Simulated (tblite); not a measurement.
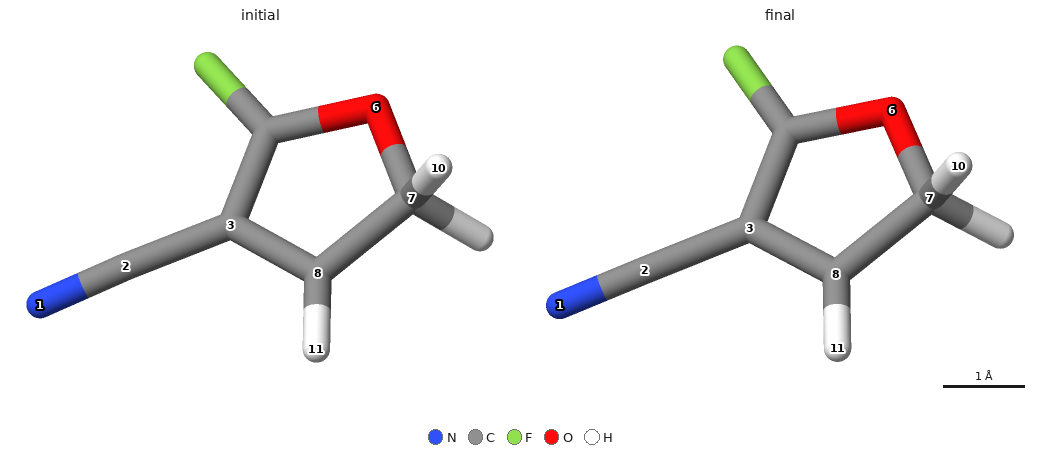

The structure of C$_{5}$H$_{3}$FNO (multiplicity 2) before (left) and after (right) a relaxation, at one scale.

Style: stick. Shown at a tilt.

Theory: tblite, GFN2-xTB geometry optimisation, gas phase. 

**What changed between the two?**

The energy falls by 22.9 kJ/mol in 27 geometry steps. The F atom moves most after the best rigid fit: 0.14 Å. Largest moves by element: F 0.14 Å, O 0.07 Å, C 0.05 Å, H 0.03 Å, N 0.01 Å. Near-neighbour distances that change, for instance: C–O 1.399 → 1.344 Å, C–C 1.340 → 1.385 Å, C–C 1.421 → 1.394 Å, C–N 1.172 → 1.145 Å. Among the angles between lasting bonds that change: C–C–F 123.0° → 129.6°, F–C–O 121.6° → 116.7°, C–O–C 104.0° → 107.0°. The run took 0.13 s on 1 thread of Arm Neoverse V1, on a shared host.
